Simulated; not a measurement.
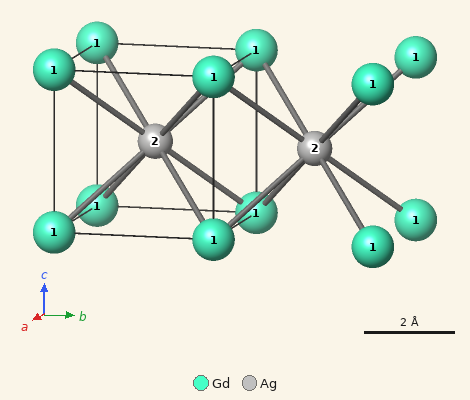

*The structure (ball-and-stick view of the cell of the calculation, repeated 1 × 2 × 1, seen slightly off an axis; atoms are numbered from 1 in the order of the input). An atom can appear more than once, as a periodic image.*

Near neighbours in the periodic cell (some may lie outside the picture): Gd has 8 Ag at 3.18 Å; Ag has 8 Gd at 3.18 Å.

# GdAg: single-point calculation

GdAg (Pm-3m, 2 atoms in the cell), computed with DFT PBEsol, scalar-relativistic, plane waves, PAW, spin-polarised.

The structure was built on a prototype by a generator; it need not be a known phase. Figures and captions count atoms from 1; the log counts them from 0 in places.

Output
```
Gd: projections on atomic orbitals take those of the free atom [Kr 4d10] 4f7 5s2 5p6 5d1 6s2, of charge +0.00 (hamiltonian.pseudopotentials.projection_atoms); the dataset's partial waves leave at most 2.5e-4 of an orbital's norm unspanned inside its sphere
Engine: dft, aarch64-unknown-linux-gnu
Pseudopotentials: kind: paw
Pseudopotential: Gd, paw, valence charge 18, recommended cutoff 420 eV (normal), Gd.paw
Pseudopotential: Ag, paw, valence charge 19, recommended cutoff 420 eV (normal), Ag.paw
Functional definition: PBEsol
  exchange = pbesol_x
  correlation = pbesol_c
Crystal: 2 atoms, lattice volume = 49.518 Å³
Basis set: ecut = 420 eV, 949 PW (Γ), exchange–correlation on 50×50×50 points (8 copies of the dense FFT grid, shifted against one another)
Bands: 27, of which v1, the nominal top of the filled ones, is band 19 counted from 1 (18 counted from 0)
Symmetry: 48 space group operations
Space group: Pm-3m (ITA 221), of the structure as read, at distance tolerance 3.7e-5 Å
Magnetic group: BNS 221.92 (UNI 1594), of the structure as read, at distance tolerance 3.7e-5 Å
k-points: 20 of 216
Non-local potential: Gd, projectors of the file, l = 0: 3, l = 1: 2, l = 2: 2, l = 3: 3
Non-local potential: Ag, projectors of the file, l = 0: 3, l = 1: 2, l = 2: 2, l = 3: 1
PAW form: soft (Blöchl's): semilocal exchange-correlation on the pseudo side does not see the compensation charge
PAW frozen core: Gd, regenerated for the run's functional, and the local potential with it (the file was generated under x = pbe(κ = 0.804, μ = 0.2195149727645171), c = pbe(β = 0.06672455060314922))
PAW frozen core: Ag, regenerated for the run's functional, and the local potential with it (the file was generated under x = pbe(κ = 0.804, μ = 0.2195149727645171), c = pbe(β = 0.06672455060314922))
PAW one-centre angular grid: Gd, 590 points (default); XC on 64 Gauss nodes
PAW one-centre angular grid: Ag, 590 points (default); XC on 64 Gauss nodes
Initial density: superposition of atomic densities (chi_scale 0.1, normalization cell)
Starting moments: Σ|m| = 7 μB on 1 of 2 sites
Initial wavefunctions: pseudopotential atomic-orbital guess
Functional: x = pbesol(κ = 0.804, μ = 0.12345679012345678), c = pbesol(β = 0.046)
SCF iter   1: F=—  HF=-16748.997202 eV  |F-HF|=—  |Δ(HF+E_count)|=         —  Δρ=2.37e-1 (↑1.97e-1 ↓2.37e-1)  dr2=4.26e0  dr2_m=2.07e1  M=7.921 μB ∫|m|=7.949 μB  β_m=1.00  ethr=3.10e-3  ⟨swp⟩=4.9  Hψ=3766  notcnv=0
preconditioner: auto → Kerker (q_TF=auto, 2.599 Å⁻¹)  [metal: Δε(μ)=0.009 eV  Ē_g=9.142 eV  σ=0.100 eV  W_gap=0.05  n_scr=18 (ndim 8)  ℏωp=27.4 eV  f_vac=0.000  D(μ)=3.01/eV (n_scr^D=26)]
spin=Collinear: Kerker preconditioning applied to the charge; magnetization (m = ρ↑ − ρ↓) channel mixes plain (no charge-response kernel on spin).
SCF iter   2: F=—  HF=-16744.756152 eV  |F-HF|=—  |Δ(HF+E_count)|=    4.24e0  Δρ=3.10e-2 (↑2.19e-2 ↓3.10e-2)  dr2=1.19e0  dr2_m=1.06e-1  M=7.060 μB ∫|m|=7.083 μB  β_m=0.30  ethr=3.10e-3  ⟨swp⟩=2.1  Hψ=2296  notcnv=0  defer=34
SCF iter   3: F=—  HF=-16748.134968 eV  |F-HF|=—  |Δ(HF+E_count)|=    3.38e0  Δρ=4.06e-2 (↑1.11e-2 ↓4.06e-2)  dr2=1.09e0  dr2_m=1.46e-1  M=7.414 μB ∫|m|=7.447 μB  β_m=1.00  ethr=3.10e-3  ⟨swp⟩=2.4  Hψ=1963  notcnv=0  defer=39
SCF iter   4: F=—  HF=-16749.201125 eV  |F-HF|=—  |Δ(HF+E_count)|=    1.07e0  Δρ=1.78e-2 (↑1.67e-2 ↓1.78e-2)  dr2=6.14e-1  dr2_m=2.57e-3  M=7.187 μB ∫|m|=7.228 μB  β_m=0.30  ethr=2.94e-3  ⟨swp⟩=2.0  Hψ=1593  notcnv=0  defer=37
SCF iter   5: F=—  HF=-16750.064013 eV  |F-HF|=—  |Δ(HF+E_count)|=   8.63e-1  Δρ=3.30e-2 (↑6.37e-3 ↓3.30e-2)  dr2=4.97e-1  dr2_m=1.13e-1  M=6.963 μB ∫|m|=6.969 μB  β_m=0.30  ethr=1.66e-3  ⟨swp⟩=2.8  Hψ=1981  notcnv=0  defer=42
SCF iter   6: F=—  HF=-16750.434314 eV  |F-HF|=—  |Δ(HF+E_count)|=   3.70e-1  Δρ=9.70e-3 (↑6.68e-3 ↓9.70e-3)  dr2=2.46e-2  dr2_m=2.84e-2  M=7.085 μB ∫|m|=7.114 μB  β_m=1.00  ethr=1.34e-3  ⟨swp⟩=2.3  Hψ=1649  notcnv=0  defer=46
SCF iter   7: F=—  HF=-16750.586476 eV  |F-HF|=—  |Δ(HF+E_count)|=   1.52e-1  Δρ=3.35e-3 (↑2.13e-3 ↓3.35e-3)  dr2=1.95e-2  dr2_m=2.64e-4  M=7.064 μB ∫|m|=7.088 μB  β_m=1.00  ethr=6.65e-5  ⟨swp⟩=2.1  Hψ=1520  notcnv=0  defer=46
SCF iter   8: F=—  HF=-16750.691274 eV  |F-HF|=—  |Δ(HF+E_count)|=   1.05e-1  Δρ=1.81e-3 (↑1.81e-3 ↓1.39e-3)  dr2=2.90e-4  dr2_m=1.06e-3  M=7.050 μB ∫|m|=7.067 μB  β_m=0.30  ethr=5.26e-5  ⟨swp⟩=2.1  Hψ=1733  notcnv=0  defer=43
SCF iter   9: F=—  HF=-16750.747090 eV  |F-HF|=—  |Δ(HF+E_count)|=   5.58e-2  Δρ=1.10e-3 (↑1.10e-3 ↓7.03e-4)  dr2=1.79e-4  dr2_m=3.51e-4  M=7.050 μB ∫|m|=7.066 μB  β_m=0.30  ethr=7.84e-7  ⟨swp⟩=2.0  Hψ=1971  notcnv=0  defer=37
SCF iter  10: F=—  HF=-16750.775752 eV  |F-HF|=—  |Δ(HF+E_count)|=   2.87e-2  Δρ=1.71e-3 (↑5.21e-4 ↓1.71e-3)  dr2=1.15e-3  dr2_m=5.22e-4  M=7.046 μB ∫|m|=7.061 μB  β_m=0.30  ethr=4.83e-7  ⟨swp⟩=2.4  Hψ=1656  notcnv=0  defer=37
SCF iter  11: F=—  HF=-16750.790253 eV  |F-HF|=—  |Δ(HF+E_count)|=   1.45e-2  Δρ=9.78e-4 (↑5.05e-4 ↓9.78e-4)  dr2=5.91e-4  dr2_m=1.26e-4  M=7.053 μB ∫|m|=7.071 μB  β_m=1.00  ethr=4.83e-7  ⟨swp⟩=2.1  Hψ=1675  notcnv=0  defer=37
SCF iter  12: F=—  HF=-16750.797203 eV  |F-HF|=—  |Δ(HF+E_count)|=   6.95e-3  Δρ=1.27e-3 (↑6.44e-4 ↓1.27e-3)  dr2=1.78e-3  dr2_m=4.57e-5  M=7.055 μB ∫|m|=7.074 μB  β_m=1.00  ethr=4.83e-7  ⟨swp⟩=2.0  Hψ=1607  notcnv=0  defer=37
SCF iter  13: F=—  HF=-16750.800591 eV  |F-HF|=—  |Δ(HF+E_count)|=   3.39e-3  Δρ=7.35e-4 (↑7.12e-4 ↓7.35e-4)  dr2=1.08e-3  dr2_m=5.20e-7  M=7.056 μB ∫|m|=7.074 μB  β_m=1.00  ethr=4.83e-7  ⟨swp⟩=2.1  Hψ=1603  notcnv=0  defer=37
SCF iter  14: F=—  HF=-16750.802463 eV  |F-HF|=—  |Δ(HF+E_count)|=   1.87e-3  Δρ=5.09e-4 (↑5.09e-4 ↓7.41e-5)  dr2=1.61e-4  dr2_m=2.33e-5  M=7.054 μB ∫|m|=7.072 μB  β_m=0.30  ethr=4.83e-7  ⟨swp⟩=2.0  Hψ=1484  notcnv=0  defer=37
SCF iter  15: F=—  HF=-16750.803472 eV  |F-HF|=—  |Δ(HF+E_count)|=   1.01e-3  Δρ=3.03e-4 (↑3.03e-4 ↓2.05e-4)  dr2=6.01e-6  dr2_m=2.86e-5  M=7.053 μB ∫|m|=7.071 μB  β_m=0.30  ethr=4.34e-7  ⟨swp⟩=2.1  Hψ=1541  notcnv=0  defer=37
Mixer restart at iter 15: flushing history
spin-set hold released at iteration 15 (site moments' squared step at or under half its running peak, from the soft ceiling on): the magnetisation degrees of freedom join the quasi-Newton model from the next iteration; the mixer history was flushed
SCF iter  16: F=—  HF=-16750.803986 eV  |F-HF|=—  |Δ(HF+E_count)|=   5.14e-4  Δρ=2.24e-4 (↑2.24e-4 ↓1.05e-4)  dr2=8.66e-6  dr2_m=1.15e-5  M=7.053 μB ∫|m|=7.071 μB  β_m=0.65  ethr=1.62e-8  ⟨swp⟩=2.0  Hψ=1598  notcnv=0  defer=37
SCF iter  17: F=—  HF=-16750.804508 eV  |F-HF|=—  |Δ(HF+E_count)|=   5.22e-4  Δρ=4.00e-5 (↑1.28e-5 ↓4.00e-5)  dr2=5.12e-7  dr2_m=1.65e-7  M=7.054 μB ∫|m|=7.071 μB  β_m=0.69  ethr=1.62e-8  ⟨swp⟩=2.1  Hψ=1630  notcnv=0  defer=37
SCF iter  18: F=—  HF=-16750.804512 eV  |F-HF|=—  |Δ(HF+E_count)|=   3.93e-6  Δρ=1.44e-4 (↑4.51e-5 ↓1.44e-4)  dr2=1.74e-5  dr2_m=1.21e-6  M=7.054 μB ∫|m|=7.072 μB  β_m=0.69  ethr=1.38e-9  ⟨swp⟩=2.5  Hψ=1697  notcnv=0  defer=37
SCF iter  19: F=—  HF=-16750.804508 eV  |F-HF|=—  |Δ(HF+E_count)|=   3.42e-6  Δρ=1.49e-5 (↑1.12e-5 ↓1.49e-5)  dr2=9.47e-8  dr2_m=5.45e-8  M=7.054 μB ∫|m|=7.071 μB  β_m=0.81  ethr=2.70e-10  ⟨swp⟩=7.6  Hψ=5401  notcnv=0
SCF iter  20: F=—  HF=-16750.804508 eV  |F-HF|=—  |Δ(HF+E_count)|=   1.11e-7  Δρ=2.11e-5 (↑3.57e-6 ↓2.11e-5)  dr2=1.42e-7  dr2_m=5.54e-8  M=7.054 μB ∫|m|=7.071 μB  β_m=0.90  ethr=2.56e-10  ⟨swp⟩=4.7  Hψ=3764  notcnv=0
SCF iter  21: F=-16750.804508 eV  HF=-16750.804508 eV  |F-HF|=1.62e-8  |Δ(HF+E_count)|=   2.16e-8  Δρ=3.40e-6 (↑2.52e-6 ↓3.40e-6)  dr2=1.59e-8  dr2_m=3.81e-10  M=7.054 μB ∫|m|=7.071 μB  ethr=2.56e-10  ⟨swp⟩=2.5  Hψ=3450  notcnv=0
SCF 1 converged in 21 iterations: F = -16750.804508 eV  dr2 = 1.59e-8
  greatest PAW one-centre occupation: 1.001 electrons in one spin orbital (limit 2), on the Ag atom at site 1 (counted from 0), in its partial waves of l = 0
```

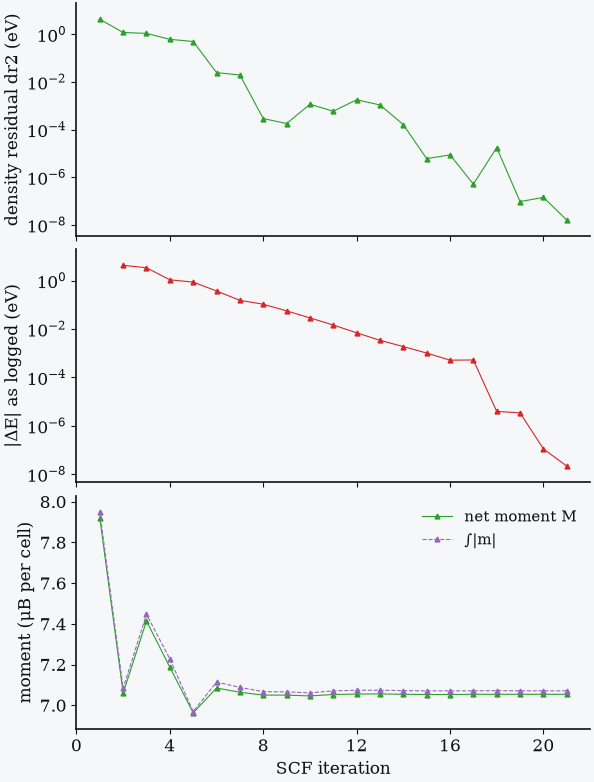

*Convergence of the self-consistent field: density residual dr2, size of the energy change and magnetic moment against the SCF iteration.*

The residual falls unevenly and jumps up by a factor of two or more 3 times on the way down. The net moment goes from 7.9 to 7.1 μB per cell.

```
SCF converged after 21 iterations
Magnetization: 7.0537 μB (22.0268 up, 14.9732 down)
Absolute magnetization: 7.0734 μB (∫|ρ↑−ρ↓|, with the PAW one-centre terms)
Spin contamination: 0.0131 ħ² per cell (⟨S²⟩ above its minimum at these occupations)
Per-site moments (μB) at R_I (Å): [(6.94798138338771, 1.3118248222401785), (-0.0022818055051594195, 1.3118248222401785)]
Free energy (F): -16750.804508 eV
Harris-Foulkes:  -16750.804508 eV  (|F-HF|=1.62e-8)
Internal energy: -16750.798314 eV  (E = F + TS)
E sigma→0 (E₀):  -16750.801411 eV
Entropy (-TS):   -0.006194 eV (-3.097 meV/atom)
Fermi energy:    14.157146 eV
--- Per-component energies (eV) ---
  E_band       = -299.294546
  E_kinetic    = 926.822914
  E_local      = -4546.332988  (includes V_loc(G=0)·N_el)
  E_nonlocal   = 376.834825
  E_hartree    = 1973.358958
  E_xc         = -414.084877
  E_vxc        = -485.157357  (∫ρ·V_xc dr)
  E_paw        = -10182.293164  (= ΣΔE_a)
  E_vpaw       = -518.184302  (= ΣTr[D̂ρ^β])
  E_aug_tail   = 0.000285  (compensation charges beyond the density's cutoff)
  E_ewald      = -4886.088178
  E_core_change = 0.983910  (= ΣΔE_core)
  E_smearing   = -0.006194  (= −TS)
  E_closure    = -0.000000  (closes the sum)
  Σ components = -16750.804508   (vs F -16750.804508, Δ=0.00e0)
--- Forces (eV/Å), atoms counted from 1 ---
  atom   1  Gd    -0.00000000    -0.00000000     0.00000000
  atom   2  Ag     0.00000000    -0.00000000    -0.00000000
  max |Σ_I F_I| component: 2.43e-29 eV/Å
--- Stress (GPa, compression-positive) ---
       -2.911606       0.000000       0.000000
        0.000000      -2.911606       0.000000
        0.000000       0.000000      -2.911606
  P = ⅓ Tr σ = -2.9116 GPa (-29.116 kbar)
--- Band table (eV; the first three rows and the last of 40) ---
  k-point 0 ↑: bands = ["-78.0895", "-41.5642", "-41.5642", "-41.5642", "-31.1045", "-8.3870", "-8.3870", "-8.3870", "7.9486", "8.8755", "8.8755", "9.5256", "9.5256", "9.5256", "9.5296", "9.5296", "9.5296", "9.5570", "9.6191", "9.6191", "9.6191", "14.4889", "14.4889", "18.3960", "18.3960", "18.3960", "20.0928"]
  k-point 1 ↑: bands = ["-78.0895", "-41.5652", "-41.5641", "-41.5641", "-31.1002", "-8.4736", "-8.3809", "-8.3809", "8.3751", "8.9007", "9.0313", "9.4192", "9.4192", "9.4249", "9.5162", "9.5383", "9.5383", "9.5727", "9.7125", "9.7125", "9.7776", "14.4000", "14.4909", "17.1972", "17.1972", "18.3316", "18.9462"]
  k-point 2 ↑: bands = ["-78.0894", "-41.5671", "-41.5640", "-41.5640", "-31.0915", "-8.6416", "-8.3685", "-8.3685", "8.9432", "9.2101", "9.3042", "9.3042", "9.3224", "9.4378", "9.5623", "9.5623", "9.6853", "9.7395", "9.8006", "9.8006", "9.9340", "13.5209", "14.2078", "16.0027", "16.0027", "18.2024", "18.7256"]
  k-point 19 ↓: bands = ["-78.0891", "-41.5679", "-41.5679", "-41.5679", "-28.0030", "-6.4495", "-6.4495", "-6.4495", "9.3664", "9.3664", "9.3664", "10.0552", "10.0552", "13.0078", "13.0078", "13.0078", "14.1395", "14.6033", "14.6033", "14.6033", "14.7043", "14.7043", "14.7043", "16.8377", "20.8927", "20.8927", "21.1209"]
--- Löwdin populations: 2 sites ---
  site symbol       q [e]    m [muB]
     0     Gd     18.1526     7.0716
     1     Ag     18.6799    -0.0178
  spilling = 0.004525 (of n_electrons = 37.000000)
--- Occupation matrices: 1 shell (Löwdin-built; ε = 2.00e-2, provisional) ---
  Gd0 f_4F: site group Oh (m-3m)
  Gd0 f_4F up     Tr n = 6.9962  λ = 0.999 0.999 0.999 0.999 1.000 1.000 1.000  [7× z3 0.14 (T1u 0.43) T1u(0.43)]
  Gd0 f_4F dn     Tr n = 0.1621  λ = 0.015 0.017 0.017 0.017 0.032 0.032 0.032  [7× z3 0.14 (T1u 0.43) T1u(0.43)]
  Tr n, λ and their labels are of the run-group-symmetrised matrices; stabiliser: 48 of 96 elements of G0×{1,Θ} (closed), max defect 3.9e-15 at τ = 4.2e-3
```

File populations.tsv
```
# site	symbol	l	j	q_up	q_dn
# orbitals = lowdin
# n_electrons = 37.000000
# spilling = 0.004525
# projection_atom_Gd: [Kr 4d10] 4f7 5s2 5p6 5d1 6s2
0	Gd	0_5S	-	0.985859	0.987838
0	Gd	0_6S	-	0.439750	0.419105
0	Gd	1_5P	-	2.991286	2.984242
0	Gd	2_5D	-	1.199010	0.987260
0	Gd	3_4F	-	6.996199	0.162078
1	Ag	0_4S	-	0.990267	0.989931
1	Ag	0_5S	-	0.488136	0.507829
1	Ag	1_4P	-	2.995206	2.994329
1	Ag	2_4D	-	4.857453	4.856781
```

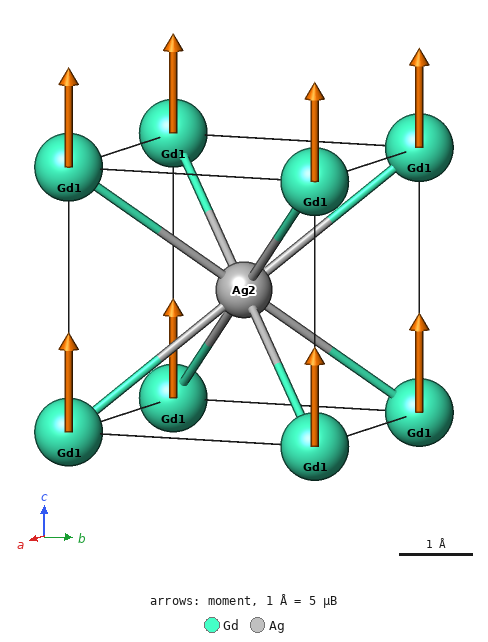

*Magnetic moments of the sites as orange arrows (ball-and-stick view of the cell of the calculation, seen slightly off an axis; atoms are numbered from 1 in the order of the input); small moments hardly show. The run is collinear, so the axis drawn is arbitrary.*

Site moments: Gd1 (6.95 μB). They are counted near the atoms and needn't add up to the moment of the cell.

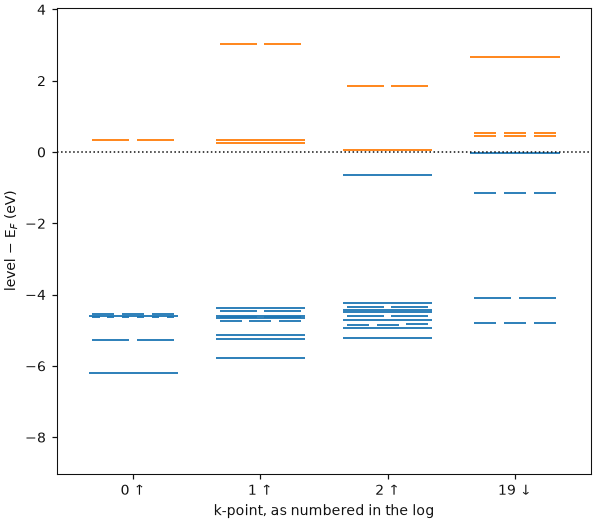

*Kohn–Sham levels near the Fermi level (dotted) at the few k-points that the log prints; levels within 0.02 eV of each other stand side by side.*

The system is metallic on the full mesh.

This output came from the following input.

The input
```yaml
crystal:
  lattice:
    - [3.67215716, 0.0, 0.0]
    - [0.0, 3.67215716, 0.0]
    - [0.0, 0.0, 3.67215716]
  atoms:
    - { symbol: Gd, position: [0.0, 0.0, 0.0], spin: 7.0 }
    - { symbol: Ag, position: [0.5, 0.5, 0.5] }
basis:
  ecutwfc: 420
kpoints:
  mp_grid: { grid: [6, 6, 6] }
hamiltonian:
  xc: pbesol
scf:
  occupations: { method: gaussian, width: 0.1 }
  lower_state_search: "off"
output:
  forces: true
  stress: true
  eigenvalues: true
  populations: true
  hubbard: { sites: [{ species: Gd, l: f }] }
magnetization:
  spin_polarized: true
```

Command:
```bash
dft run input.yaml --threads 8 --pin off --max-ram 14336MiB --backend cpu --events-out ev --progress --plain --runs-dir out
```

Summary

- outcome: converged
- space group (tolerance 0.01 Å): Pm-3m (221)
- electrons treated: 37
- free energy: −16750.8045 eV
- Fermi energy: 14.157 eV
- gap on the k-point mesh: none (metallic)
- net moment of the cell: 7.05 μB
- integrated absolute moment: 7.07 μB
- pressure: −2.91 GPa
- largest force (length of the vector): under 0.001 eV/Å
- hardware: 8 threads of Arm Neoverse V1, 24 GiB of memory available, shared host
- wall time: 1.7 s (CPU time 9.4 s)
- peak memory: 0.39 GiB

Remarks

The electronic state found may not be the lowest one.
